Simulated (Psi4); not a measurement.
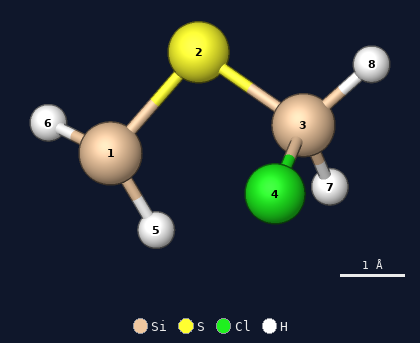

**Figure 1.** The structure (ball-and-stick view, seen at a tilt; atoms are numbered from 1 in the order of the input).

Si2H4SCl: single-point calculation

System: Si2H4SCl, multiplicity 2, SMILES [SiH2]S[SiH2]Cl.
Method: PBE/cc-pVTZ, UKS (Psi4 1.11).

The geometry comes from this level: PBE0-D4/def2-TZVP.

**Output**
```
Psi4 1.11 release

   => Loading Basis Set <=

    Name: CC-PVTZ
    Role: ORBITAL
    Keyword: BASIS

         ---------------------------------------------------------
                                   SCF
                              UKS Reference
                        1 Threads,   1525 MiB Core
         ---------------------------------------------------------

  ==> Geometry <==

    Molecular point group: c1
    Full point group: C1

    Geometry (in Angstrom), charge = 0, multiplicity = 2:

       Center              X                  Y                   Z               Mass
    ------------   -----------------  -----------------  -----------------  -----------------
         SI          -0.726881093148     1.929791974049    -0.341339364905    27.976926534650
         S            1.080018906852     1.005591974049     0.335660635095    31.972071174400
         SI           0.717118906852    -0.955308025951    -0.390339364905    27.976926534650
         CL          -1.004181093148    -1.756108025951     0.392260635095    34.968852682000
         H           -1.139381093148     1.334991974049    -1.645339364905     1.007825032230
         H           -0.428581093148     3.380991974049    -0.485439364905     1.007825032230
         H            0.555818906852    -0.954308025951    -1.860239364905     1.007825032230
         H            1.863218906852    -1.782008025951     0.043360635095     1.007825032230

  Running in c1 symmetry.

  Rotational constants: A =      0.13733  B =      0.05344  C =      0.04252 [cm^-1]
  Rotational constants: A =   4117.17105  B =   1602.05921  C =   1274.83419 [MHz]
  Nuclear repulsion =  330.233277167584390

  Charge       = 0
  Multiplicity = 2
  Electrons    = 65
  Nalpha       = 33
  Nbeta        = 32

  ==> Algorithm <==

  SCF Algorithm Type is DF.
  DIIS enabled.
  MOM disabled.
  Fractional occupation disabled.
  Guess Type is SAD.
  Energy threshold   = 1.00e-06
  Density threshold  = 1.00e-06
  Integral threshold = 1.00e-12

  ==> Primary Basis <==

  Basis Set: CC-PVTZ
    Blend: CC-PVTZ
    Number of shells: 72
    Number of basis functions: 192
    Number of Cartesian functions: 216
    Spherical Harmonics?: true
    Max angular momentum: 3

  ==> DFT Potential <==

   => LibXC <=

    Version 7.1.2

   => Composite Functional: PBE <=

    PBE GGA Exchange-Correlation Functional

    Deriv               =              1
    GGA                 =           TRUE
    Meta                =          FALSE

    Exchange Hybrid     =          FALSE
    MP2 Hybrid          =          FALSE

   => Exchange Functionals <=

    1.0000     XC_GGA_X_PBE

   => Correlation Functionals <=

    1.0000     XC_GGA_C_PBE

   => LibXC Density Thresholds  <==

    XC_GGA_C_PBE:  1.00E-12
    XC_GGA_X_PBE:  1.00E-15

   => Molecular Quadrature <=

    Radial Scheme          =       TREUTLER
    Pruning Scheme         =           NONE
    Nuclear Scheme         =       TREUTLER

    Blocking Scheme        =         OCTREE
    BS radius alpha        =              1
    Pruning alpha          =              1
    Radial Points          =             75
    Spherical Points       =            302
    Total Points           =         171049
    Total Blocks           =           1351
    Max Points             =            255
    Max Functions          =            192
    Weights Tolerance      =       1.00E-15

   => Loading Basis Set <=

    Name: (CC-PVTZ AUX)
    Role: JKFIT
    Keyword: DF_BASIS_SCF

  ==> Integral Setup <==

  DFHelper Memory: AOs need 0.171 GiB; user supplied 0.371 GiB.
  SCF_SUBTYPE=INCORE selected. In-core MEM_DF algorithm will be used.
  Using in-core AOs.

  ==> MemDFJK: Density-Fitted J/K Matrices <==

    J tasked:                   Yes
    K tasked:                    No
    wK tasked:                   No
    Memory [MiB]:               380
    Algorithm:                 Core
    Schwarz Cutoff:           1E-12
    Mask sparsity (%):       3.0002
    Fitting Condition:        1E-10

   => Auxiliary Basis Set <=

  Basis Set: (CC-PVTZ AUX)
    Blend: CC-PVTZ-JKFIT
    Number of shells: 188
    Number of basis functions: 604
    Number of Cartesian functions: 720
    Spherical Harmonics?: true
    Max angular momentum: 4

  Cached 100.0% of DFT collocation blocks in 0.746 [GiB].

  Minimum eigenvalue in the overlap matrix is 2.4173245472E-03.
  Reciprocal condition number of the overlap matrix is 4.3935677818E-04.
    Using symmetric orthogonalization.

  ==> Pre-Iterations <==

  SCF Guess: Superposition of Atomic Densities via on-the-fly atomic UHF (no occupation information).

   -------------------------
    Irrep   Nso     Nmo
   -------------------------
     A        192     192
   -------------------------
    Total     192     192
   -------------------------

  ==> Iterations <==

                           Total Energy        Delta E     RMS |[F,P]|

   @DF-UKS iter SAD: -1439.02066843790067   -1.43902e+03   0.00000e+00
   @DF-UKS iter   1: -1439.08111376387978   -6.04453e-02   2.89567e-03 EDIIS/DIIS
   @DF-UKS iter   2: -1439.06276983293014    1.83439e-02   2.81858e-03 EDIIS/DIIS
   @DF-UKS iter   3: -1439.21127846185186   -1.48509e-01   7.79593e-04 EDIIS/DIIS
   @DF-UKS iter   4: -1439.22578008921346   -1.45016e-02   1.88641e-04 EDIIS/DIIS
   @DF-UKS iter   5: -1439.22649135135953   -7.11262e-04   7.44915e-05 DIIS
   @DF-UKS iter   6: -1439.22661876964912   -1.27418e-04   2.38878e-05 DIIS
   @DF-UKS iter   7: -1439.22663240584734   -1.36362e-05   6.49904e-06 DIIS
   @DF-UKS iter   8: -1439.22663325926260   -8.53415e-07   2.49062e-06 DIIS
   @DF-UKS iter   9: -1439.22663339584619   -1.36584e-07   7.73819e-07 DIIS
  Energy and wave function converged.

  ==> Post-Iterations <==

   Electrons on quadrature grid:
      Nalpha   =   33.0000133780 ; deviation = 1.338e-05
      Nbeta    =   32.0000092048 ; deviation = 9.205e-06
      Ntotal   =   65.0000225828 ; deviation = 2.258e-05

   @Spin Contamination Metric:   2.320156454E-03
   @S^2 Expected:                7.500000000E-01
   @S^2 Observed:                7.523201565E-01
   @S   Expected:                5.000000000E-01
   @S   Observed:                5.000000000E-01

    Orbital Energies [Eh]
    ---------------------

    Alpha Occupied:

       1A   -100.702255     2A    -88.094549     3A    -65.485546
       4A    -65.459629     5A     -9.187629     6A     -7.694097
       7A     -7.009877     8A     -7.003901     9A     -7.003564
      10A     -5.715226    11A     -5.713349    12A     -5.710105
      13A     -5.110340    14A     -5.086338    15A     -3.523246
      16A     -3.521241    17A     -3.518939    18A     -3.499826
      19A     -3.497421    20A     -3.494980    21A     -0.765218
      22A     -0.680813    23A     -0.502693    24A     -0.470359
      25A     -0.369017    26A     -0.365503    27A     -0.354460
      28A     -0.319223    29A     -0.314564    30A     -0.291396
      31A     -0.283710    32A     -0.266768    33A     -0.188661

    Alpha Virtual:

      34A     -0.041210    35A     -0.036862    36A     -0.025622
      37A     -0.007534    38A      0.015218    39A      0.017874
      40A      0.049951    41A      0.097404    42A      0.114561
      43A      0.123788    44A      0.129241    45A      0.145943
      46A      0.150172    47A      0.158647    48A      0.173643
      49A      0.180886    50A      0.185576    51A      0.194530
      52A      0.219742    53A      0.250008    54A      0.255749
      55A      0.263700    56A      0.279292    57A      0.292325
      58A      0.305108    59A      0.323015    60A      0.337206
      61A      0.343535    62A      0.363674    63A      0.369876
      64A      0.394926    65A      0.425907    66A      0.434921
      67A      0.451256    68A      0.469947    69A      0.484977
      70A      0.497702    71A      0.515113    72A      0.528414
      73A      0.556075    74A      0.572007    75A      0.585059
      76A      0.602821    77A      0.618262    78A      0.676520
      79A      0.711934    80A      0.733332    81A      0.766063
      82A      0.805291    83A      0.810230    84A      0.827760
      85A      0.861101    86A      0.872171    87A      0.880708
      88A      0.886154    89A      0.894780    90A      0.917493
      91A      0.936129    92A      0.952509    93A      0.990923
      94A      1.000219    95A      1.017330    96A      1.033130
      97A      1.054973    98A      1.082525    99A      1.116293
     100A      1.139686   101A      1.149972   102A      1.176400
     103A      1.198327   104A      1.207397   105A      1.233460
     106A      1.239631   107A      1.261808   108A      1.285882
     109A      1.303162   110A      1.319599   111A      1.340299
     112A      1.390662   113A      1.402032   114A      1.412112
     115A      1.468975   116A      1.485875   117A      1.554995
     118A      1.562171   119A      1.582923   120A      1.670346
     121A      1.695854   122A      1.768037   123A      1.791649
     124A      1.829136   125A      1.834289   126A      1.851451
     127A      1.865690   128A      1.890150   129A      1.923296
     130A      1.942048   131A      1.962397   132A      1.990286
     133A      1.997759   134A      2.010398   135A      2.050481
     136A      2.066486   137A      2.102890   138A      2.119269
     139A      2.141906   140A      2.172717   141A      2.192031
     142A      2.204496   143A      2.218096   144A      2.227474
     145A      2.278822   146A      2.303734   147A      2.361284
     148A      2.403297   149A      2.410202   150A      2.447287
     151A      2.490258   152A      2.804467   153A      2.855813
     154A      2.923630   155A      2.948941   156A      3.130345
     157A      3.165535   158A      3.170303   159A      3.189105
     160A      3.217513   161A      3.228116   162A      3.243368
     163A      3.306218   164A      3.338317   165A      3.419086
     166A      3.435363   167A      3.452430   168A      3.464207
     169A      3.496647   170A      3.534040   171A      3.566975
     172A      3.583113   173A      3.627213   174A      3.751928
     175A      3.766986   176A      3.781738   177A      3.836879
     178A      3.863211   179A      3.874086   180A      3.887840
     181A      3.970142   182A      3.978134   183A      3.996631
     184A      4.019362   185A      4.051816   186A      4.143170
     187A      4.372784   188A      4.543448   189A      4.579602
     190A      4.778347   191A      5.000178   192A      5.155500

    Beta Occupied:

       1A   -100.702219     2A    -88.093979     3A    -65.485529
       4A    -65.457168     5A     -9.187593     6A     -7.693503
       7A     -7.009804     8A     -7.003866     9A     -7.003525
      10A     -5.714649    11A     -5.712755    12A     -5.708877
      13A     -5.110313    14A     -5.083092    15A     -3.523204
      16A     -3.521211    17A     -3.518912    18A     -3.495651
      19A     -3.492790    20A     -3.492132    21A     -0.764963
      22A     -0.677225    23A     -0.498258    24A     -0.460082
      25A     -0.367625    26A     -0.363484    27A     -0.352261
      28A     -0.314594    29A     -0.310121    30A     -0.289779
      31A     -0.282285    32A     -0.258181

    Beta Virtual:

      33A     -0.133249    34A     -0.034946    35A     -0.033074
      36A     -0.017119    37A     -0.002867    38A      0.018184
      39A      0.029119    40A      0.063474    41A      0.107110
      42A      0.116774    43A      0.132199    44A      0.134803
      45A      0.153922    46A      0.160877    47A      0.166783
      48A      0.180342    49A      0.189133    50A      0.192275
      51A      0.197227    52A      0.240834    53A      0.252570
      54A      0.263970    55A      0.269404    56A      0.284805
      57A      0.304510    58A      0.318704    59A      0.331248
      60A      0.341145    61A      0.350356    62A      0.365509
      63A      0.372235    64A      0.397976    65A      0.431722
      66A      0.442617    67A      0.464071    68A      0.474949
      69A      0.495368    70A      0.504393    71A      0.519949
      72A      0.535670    73A      0.561145    74A      0.578650
      75A      0.586772    76A      0.607515    77A      0.623330
      78A      0.692267    79A      0.716508    80A      0.738665
      81A      0.770690    82A      0.813343    83A      0.817912
      84A      0.838801    85A      0.864111    86A      0.881394
      87A      0.889828    88A      0.901440    89A      0.915479
      90A      0.926325    91A      0.955383    92A      0.960583
      93A      0.995561    94A      1.011285    95A      1.034293
      96A      1.048883    97A      1.059066    98A      1.092246
      99A      1.131912   100A      1.160438   101A      1.168129
     102A      1.183606   103A      1.208245   104A      1.221706
     105A      1.242959   106A      1.249187   107A      1.267747
     108A      1.304669   109A      1.314204   110A      1.329503
     111A      1.347545   112A      1.397866   113A      1.406290
     114A      1.424730   115A      1.472574   116A      1.490229
     117A      1.559821   118A      1.568469   119A      1.589769
     120A      1.675355   121A      1.700193   122A      1.774528
     123A      1.795095   124A      1.836898   125A      1.838089
     126A      1.853196   127A      1.866867   128A      1.892703
     129A      1.930579   130A      1.942881   131A      1.971101
     132A      1.990993   133A      1.998722   134A      2.012078
     135A      2.053278   136A      2.067360   137A      2.103945
     138A      2.120946   139A      2.146648   140A      2.177342
     141A      2.200278   142A      2.209172   143A      2.224041
     144A      2.229999   145A      2.282134   146A      2.307805
     147A      2.363806   148A      2.406720   149A      2.414390
     150A      2.449194   151A      2.491270   152A      2.814198
     153A      2.857249   154A      2.928781   155A      2.952057
     156A      3.136441   157A      3.167393   158A      3.171896
     159A      3.197274   160A      3.224887   161A      3.228595
     162A      3.243819   163A      3.315215   164A      3.338739
     165A      3.426485   166A      3.437702   167A      3.456333
     168A      3.472570   169A      3.501309   170A      3.538523
     171A      3.570665   172A      3.585772   173A      3.628439
     174A      3.753653   175A      3.774346   176A      3.782479
     177A      3.846545   178A      3.869980   179A      3.877932
     180A      3.899261   181A      3.974411   182A      3.979695
     183A      4.000006   184A      4.020231   185A      4.059783
     186A      4.143622   187A      4.375955   188A      4.552149
     189A      4.579844   190A      4.789307   191A      5.000738
     192A      5.155791

    Final Occupation by Irrep:
              A
    DOCC [    32 ]
    SOCC [     1 ]
    NA   [    33 ]
    NB   [    32 ]

  @DF-UKS Final Energy: -1439.22663339584619

   => Energetics <=

    Nuclear Repulsion Energy =            330.2332771675843901
    One-Electron Energy =               -2648.4080270798849597
    Two-Electron Energy =                 975.5091073919193150
    DFT Exchange-Correlation Energy =     -96.5609908754647677
    Empirical Dispersion Energy =           0.0000000000000000
    VV10 Nonlocal Energy =                  0.0000000000000000
    Total Energy =                      -1439.2266333958461928

  UHF NO Occupations:
  HONO-2 :   31  A 1.9998161
  HONO-1 :   32  A 1.9992995
  HONO-0 :   33  A 1.0000000
  LUNO+0 :   34  A 0.0007005
  LUNO+1 :   35  A 0.0001839
  LUNO+2 :   36  A 0.0001726
  LUNO+3 :   37  A 0.0000752

Computation Completed

Properties will be evaluated at   0.000000,   0.000000,   0.000000 [a0]

Properties computed using the SCF density matrix

 Multipole Moments:

 ------------------------------------------------------------------------------------
     Multipole            Electronic (a.u.)      Nuclear  (a.u.)        Total (a.u.)
 ------------------------------------------------------------------------------------

 L = 1.  Multiply by 2.5417464519 to convert [e a0] to [Debye]
 Dipole X            :         -1.6142121            1.7454057            0.1311936
 Dipole Y            :         -3.4152446            3.5112591            0.0960146
 Dipole Z            :          3.7679961           -4.0669906           -0.2989945
 Magnitude           :                                                    0.3403355

 ------------------------------------------------------------------------------------

	total time  =         15 seconds =       0.25 minutes

    Psi4 run time: 0:00:14.82
```

This output came from the following input.

**Input file (job.inp)**
```
memory 1600 MB

molecule mol {
  0 2
  Si    -0.830000     1.647200     0.145600
  S      0.976900     0.723000     0.822600
  Si     0.614000    -1.237900     0.096600
  Cl    -1.107300    -2.038700     0.879200
  H     -1.242500     1.052400    -1.158400
  H     -0.531700     3.098400     0.001500
  H      0.452700    -1.236900    -1.373300
  H      1.760100    -2.064600     0.530300
  units angstrom
  symmetry c1
}

set basis cc-pVTZ
set reference uks
set scf_type df
set scf_initial_accelerator ediis

e_tot, wfn = energy("pbe", return_wfn=True)
```

Launched with:
```bash
psi4 -n 1 job.inp job.out
```

**Key numbers**

- outcome: converged
- total energy: −1439.226633 hartree
- basis functions: 192
- ⟨S²⟩: 0.752
- dipole moment: 0.87 D
- hardware: 1 thread of Intel Xeon (Granite Rapids), 12 GiB of memory available, shared host
- wall time: 16 s
- peak memory: 1.2 GiB
